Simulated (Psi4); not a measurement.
# AlH3 (SMILES [AlH3]): MP20/3-21G (density fitting)

Aim: the energy change on altering one bond length of AlH3 at MP20/3-21G (density fitting), from 2 runs. 

Program for the calculation: Psi4 1.11.

3 further runs of the same task are left out: 1 that didn't finish, 2 set aside as unsound or not needed.

## 1. The molecule

AlH3: 4 atoms, total charge 0, spin state singlet. As SMILES, `[AlH3]`. The shape is that of a PBE0-D4/def2-TZVP optimisation.

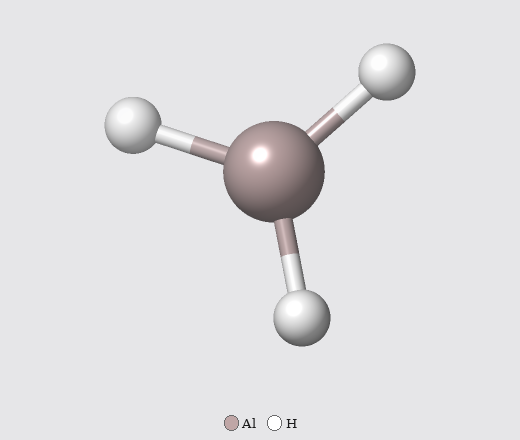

Viewed from a chosen angle; aluminium light grey, hydrogen white.

## 2. The energy at MP20/3-21G (density fitting)

Input file alh3.in:

```
memory 1.6 GB

molecule system {
  0 1
  Al     0.013700    -0.014800    -0.005100
  H      0.633200     0.670900     1.283600
  H     -1.340800    -0.832000     0.105100
  H      0.749400     0.115700    -1.403900
  symmetry c1
}

set globals {
  basis       3-21G
  scf_type    df
  freeze_core true
}

e, wfn = energy('mp20', return_wfn=True)
```

Command:

```
$ psi4 alh3.in alh3.out -n 1
```

alh3.out:

```text
[...]
  Running in c1 symmetry.
[...]
  Nuclear repulsion =   13.592190814956911
[...]
  Multiplicity = 1
[...]
  Nalpha       = 8
  Nbeta        = 8
[...]
    Number of basis functions: 19
[...]
   @DF-RHF iter   1:  -242.28262311867076   -6.63918e-01   1.90150e-03 ADIIS/DIIS
[...]
   @DF-RHF iter   7:  -242.28393404107328   -2.01794e-12   4.99697e-09 DIIS
[...]
    Orbital Energies [Eh]
    ---------------------
    Doubly Occupied:
       1A    -58.057057     2A     -4.869891     3A     -3.173343
       4A     -3.172121     5A     -3.172120     6A     -0.574270
       7A     -0.427336     8A     -0.427322
[...]
  @DF-RHF Final Energy:  -242.28393404107328
[...]
 Multipole Moments:
 ------------------------------------------------------------------------------------
     Multipole            Electronic (a.u.)      Nuclear  (a.u.)        Total (a.u.)
 ------------------------------------------------------------------------------------
 L = 1.  Multiply by 2.5417464519 to convert [e a0] to [Debye]
 Dipole X            :         -0.0011470            0.0006119           -0.0005351
 Dipole Y            :          0.0016324           -0.0008742            0.0007583
 Dipole Z            :         -0.0001522            0.0000874           -0.0000648
 Magnitude           :                                                    0.0009303
[...]
   ==> Energetics <==
    SCF energy =         -242.283934041073280
    Total MP energy =    -242.343848663007776
[...]
```

Run time: 1.8 s. Hardware: 1 thread of Intel Xeon 6975P-C (Granite Rapids), shared host; peak memory 0.18 GiB.

## 3. The distorted shape at the same level

Input file run.py:

```python
import psi4

psi4.set_memory('1600 MB')
psi4.set_num_threads(1)
psi4.core.set_output_file('run.log', False)

molecule = psi4.geometry("""
0 1
Al
H 1 1.585784
H 1 1.585759 2 120.00306
H 1 1.903 3 119.99761 2 179.9493
units angstrom
symmetry c1
""")

psi4.set_options({
    'basis': '3-21G',
    'scf_type': 'df',
    'freeze_core': True,
})

e, wfn = psi4.energy('mp20', return_wfn=True)
print(f'mp20 energy: {e:.10f} Eh')
```

Command:

```
$ python run.py
```

run.log:

```text
[...]
  Running in c1 symmetry.
[...]
  Nuclear repulsion =   12.833736476108225
[...]
  Multiplicity = 1
[...]
  Nalpha       = 8
  Nbeta        = 8
[...]
    Number of basis functions: 19
[...]
   @DF-RHF iter   1:  -242.26567418881183   -7.09035e-01   2.03537e-03 ADIIS/DIIS
[...]
   @DF-RHF iter   8:  -242.26733424257171   -5.68434e-14   1.68067e-09 DIIS
[...]
    Orbital Energies [Eh]
    ---------------------
    Doubly Occupied:
       1A    -58.079269     2A     -4.888016     3A     -3.191980
       4A     -3.190765     5A     -3.189685     6A     -0.566162
       7A     -0.435320     8A     -0.397406
[...]
  @DF-RHF Final Energy:  -242.26733424257171
[...]
 Multipole Moments:
 ------------------------------------------------------------------------------------
     Multipole            Electronic (a.u.)      Nuclear  (a.u.)        Total (a.u.)
 ------------------------------------------------------------------------------------
 L = 1.  Multiply by 2.5417464519 to convert [e a0] to [Debye]
 Dipole X            :          0.0023423           -0.0012748            0.0010675
 Dipole Y            :          0.4682836           -0.2402108            0.2280728
 Dipole Z            :          0.2703605           -0.1386839            0.1316766
 Magnitude           :                                                    0.2633573
[...]
   ==> Energetics <==
    SCF energy =         -242.267334242571678
    Total MP energy =    -242.331844704271106
[...]
```

On the terminal:

```text
mp20 energy: -242.3318447043 Eh
```

It took 1.9 s on 1 thread of Intel Xeon 6975P-C (Granite Rapids), shared host; peak memory 0.18 GiB.

## 4. Outcome

At MP20/3-21G (density fitting), 5 core orbitals frozen:

| quantity | value |
| --- | --- |
| first shape: total energy | -242.34385 Eh |
| first shape: HOMO energy (Hartree–Fock orbitals) | -11.63 eV |
| first shape: LUMO energy (Hartree–Fock orbitals) | 0.85 eV |
| first shape: HOMO–LUMO gap (Hartree–Fock orbitals) | 12.48 eV |
| first shape: correlation energy (5 core orbitals frozen) | -59.9 mEh |
| distorted shape: total energy | -242.33184 Eh |
| distorted shape: HOMO energy (Hartree–Fock orbitals) | -10.81 eV |
| distorted shape: LUMO energy (Hartree–Fock orbitals) | 0.72 eV |
| distorted shape: HOMO–LUMO gap (Hartree–Fock orbitals) | 11.53 eV |
| distorted shape: correlation energy (5 core orbitals frozen) | -64.5 mEh |
| energy change with the Al1–H4 bond stretched from 1.586 to 1.903 Å | 0.327 eV |

In words: With the Al1–H4 bond stretched from 1.586 to 1.903 Å the energy rises by 0.33 eV (7.5 kcal/mol). The first shape isn't relaxed at this level, so the change isn't measured from a minimum.
